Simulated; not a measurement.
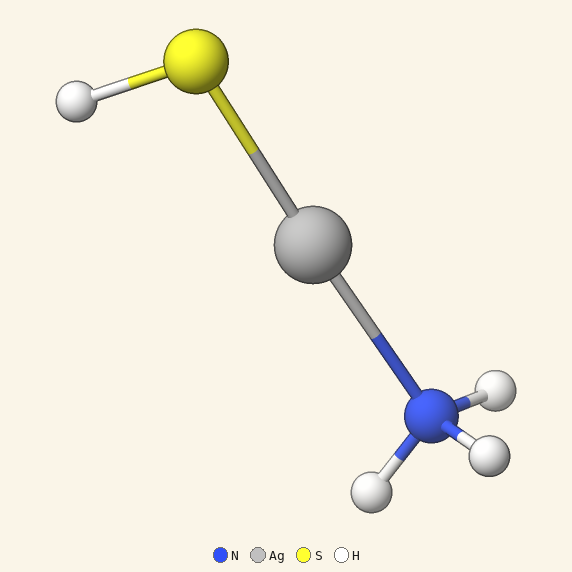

The species is neutral and a spin singlet. The geometry was computed by an optimisation with PBE-D4/def2-SVP. No frequency run is at hand to confirm it as a minimum. Level of theory: RKS PBE-D4/def2-SVP, core potentials on Ag.

Computed properties:

The species is AgH4NS (`[NH3+][Ag-][SH]`).
- dipole moment: 8.08 D
- dispersion correction: −11.7 kJ/mol

Timing: the run behind this (7 atoms in its input) took 17 s on 4 threads (processor not recorded). The program was a development build.
